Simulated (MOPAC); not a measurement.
# CH2BN3 (SMILES NB1N=C=N1): AM1

What is the vertical ionisation energy of CH2BN3 at AM1? 

The results are computed with MOPAC 23.2.5.

4 further runs of the same task are left out: 4 set aside as unsound or not needed.

## Step 1: Starting point

CH2BN3: 7 atoms, total charge 0, spin state singlet. SMILES: `NB1N=C=N1`. The shape was relaxed beforehand at AM1.

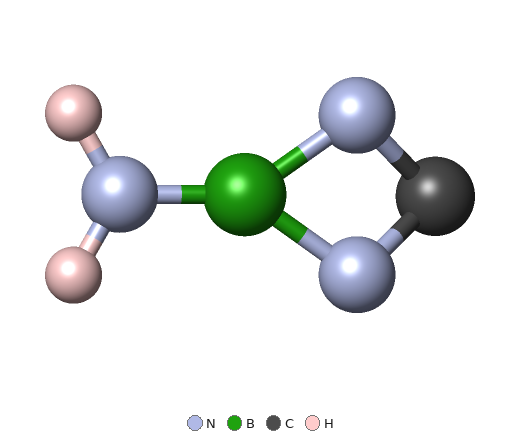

Viewed from a chosen angle; nitrogen light blue, boron green, carbon dark grey, hydrogen pink.

## Step 2: The harmonic vibrations at AM1

Input file ch2bn3.mop:

```
AM1 FORCE THERMO(200,600,200) THREADS=1 AUX(PRECISION=6)
CH2BN3

N -0.734285 1 1.024361 1 0.013401 1
B 0.074537 1 -0.020060 1 0.132266 1
N 0.159022 1 -1.433820 1 0.499990 1
C 1.197660 1 -1.868678 1 -0.286945 1
N 1.424689 1 -0.523971 1 -0.121204 1
H -1.672536 1 0.956378 1 0.304453 1
H -0.386229 1 1.880586 1 -0.326286 1
```

Started as:

```console
$ mopac ch2bn3.mop
```

ch2bn3.out:

```text
MOPAC v23.2.5
AM1 CALCULATION RESULTS
[...]
           Empirical Formula: C H2 N3 B  =     7 atoms
      MOLECULAR POINT GROUP   :   Cs
[...]
 DIPOLE           X         Y         Z       TOTAL
 POINT-CHG.    -3.521     0.022     0.339     3.537
 HYBRID        -1.868    -0.011    -0.177     1.876
 SUM           -5.389     0.011     0.162     5.391
          GRADIENT NORM =   0.08224
[...]
          ZERO POINT ENERGY      26.916 KCAL/MOL
[...]
 FREQUENCY           255.34         N 1 -- B 2         +17.9% (107.5%)      0.0%
[...]
 FREQUENCY           354.71         N 1 -- B 2         +24.9% (158.5%)      0.0%
[...]
 FREQUENCY          1673.35         C 4 -- N 5         +22.0% ( 65.9%)     87.8%
[...]
 FREQUENCY          1849.12         N 1 -- B 2         +26.9% ( 83.1%)    100.0%
[...]
 FREQUENCY          3538.09         N 1 -- H 7         +49.5% ( 72.2%)     98.0%
[...]
 FREQUENCY          3557.73         N 1 -- H 7         +49.8% ( 69.6%)     97.0%
[...]
   TEMP. (K)   PARTITION FUNCTION   H.O.F.    ENTHALPY  HEAT CAPACITY ENTROPY
                                   KCAL/MOL   CAL/MOLE    CAL/K/MOL  CAL/K/MOL
 298.00  VIB.     0.2543D+01                  1169.1968     9.9559     5.7785
         ROT.     0.4344D+05                   888.2803     2.9808    24.2027
         INT.     0.1105D+06                  2057.4771    12.9368    29.9811
         TRA.     0.5285D+27                  1480.4672     4.9680    38.5156
         TOT.                      116.814    3537.9443    17.9048    68.4968
 200.00  VIB.     0.1434D+01                   384.3798     5.9002     2.6387
         ROT.     0.2389D+05                   596.1613     2.9808    23.0140
[...]
           FORCE CONSTANT IN CARTESIAN COORDINATES (Millidynes/A)
    ATOM   CHEMICAL       X               Y               Z
   NUMBER   SYMBOL  FORCE CONSTANT  FORCE CONSTANT  FORCE CONSTANT
      1       N       14.154462       11.310446        0.586012
      2       B       15.593431        2.534341        1.715296
      3       N        4.923451        6.939522        1.778422
      4       C        9.003615        3.287073        3.592887
      5       N        4.923857        7.466284        1.251254
      6       H        2.502005        5.452214        0.164955
      7       H        2.502882        5.479024        0.137267
[...]
 * JOB ENDED NORMALLY *
[...]
```

Wall time 0.08 s (1 thread of Arm Neoverse N1, shared host).

## Step 3: The doublet cation: the energy at AM1

Input file job.mop:

```
AM1 DISP UHF CHARGE=1 1SCF THREADS=1 AUX(PRECISION=6)
CH2BN3, AM1

N     -0.734285 1     1.024361 1     0.013401 1
B      0.074537 1    -0.020060 1     0.132266 1
N      0.159022 1    -1.433820 1     0.499990 1
C      1.197660 1    -1.868678 1    -0.286945 1
N      1.424689 1    -0.523971 1    -0.121204 1
H     -1.672536 1     0.956378 1     0.304453 1
H     -0.386229 1     1.880586 1    -0.326286 1
```

Started as:

```console
$ mopac job.mop
```

job.out:

```text
MOPAC v23.2.5
AM1 CALCULATION RESULTS
[...]
           Empirical Formula: C H2 N3 B  =     7 atoms
      MOLECULAR POINT GROUP   :   Cs
[...]
     SCF FIELD WAS ACHIEVED
[...]
                              SUM =        343.22684 KCAL/MOL = FINAL HEAT OF FORMATION
          TOTAL ENERGY            =       -832.17956 EV
          ELECTRONIC ENERGY       =      -2389.96181 EV
          CORE-CORE REPULSION     =       1557.78225 EV
          COSMO AREA              =        100.19 SQUARE ANGSTROMS
          COSMO VOLUME            =         83.70 CUBIC ANGSTROMS
          IONIZATION POTENTIAL    =         17.632166 EV
          ALPHA SOMO LUMO (EV)    =        -17.866 -8.209
          BETA  SOMO LUMO (EV)    =        -17.632 -9.248
          NO. OF ALPHA ELECTRONS  =         12
          NO. OF BETA  ELECTRONS  =         11
          MOLECULAR WEIGHT        =         66.8569         POINT GROUP:  Cs
[...]
                             CARTESIAN COORDINATES
   1    N       -0.734285000     1.024361000     0.013401000
   2    B        0.074537000    -0.020060000     0.132266000
   3    N        0.159022000    -1.433820000     0.499990000
   4    C        1.197660000    -1.868678000    -0.286945000
   5    N        1.424689000    -0.523971000    -0.121204000
   6    H       -1.672536000     0.956378000     0.304453000
   7    H       -0.386229000     1.880586000    -0.326286000
           Empirical Formula: C H2 N3 B  =     7 atoms
      MOLECULAR POINT GROUP   :   Cs
[...]
              NET ATOMIC CHARGES AND DIPOLE CONTRIBUTIONS
  ATOM NO.   TYPE          CHARGE      No. of ELECS.   s-Pop       p-Pop
    1          N          -0.287354        5.2874     1.42208     3.86527
    2          B           0.269086        2.7309     1.11873     1.61219
    3          N           0.050028        4.9500     1.78927     3.16070
    4          C           0.323529        3.6765     1.79833     1.87814
    5          N           0.050081        4.9499     1.78929     3.16063
    6          H           0.297317        0.7027     0.70268
    7          H           0.297312        0.7027     0.70269
 DIPOLE           X         Y         Z       TOTAL
 POINT-CHG.    -1.385     1.599    -0.482     2.170
 HYBRID        -0.650     1.230     0.479     1.471
 SUM           -2.035     2.829    -0.003     3.485
[...]
                    (S**2)  =    0.791597
[...]
 * JOB ENDED NORMALLY *
[...]
```

Run time: 0.04 s. Hardware: 1 thread of Arm Neoverse N1, shared host.

## Step 4: Outcome

At AM1:

```
                                          quantity           value
                     run 2, AM1: heat of formation  116.8 kcal/mol
            run 2, AM1: lowest harmonic wavenumber        255 cm⁻¹
           run 2, AM1: highest harmonic wavenumber       3558 cm⁻¹
                     run 2, AM1: zero-point energy    112.6 kJ/mol
                      doublet cation: total energy    -30.58203 Eh
        doublet cation: HOMO energy (over α and β)       -17.63 eV
        doublet cation: LUMO energy (over α and β)        -9.25 eV
                 doublet cation: heat of formation  343.2 kcal/mol
                              doublet cation: ⟨S²⟩           0.792
vertical ionisation energy (to the doublet cation)        9.818 eV
```

What this shows: Removing an electron at fixed nuclei costs 9.82 eV (226 kcal/mol). All 15 modes (run 2, AM1) are real, so the shape is a minimum at this level.
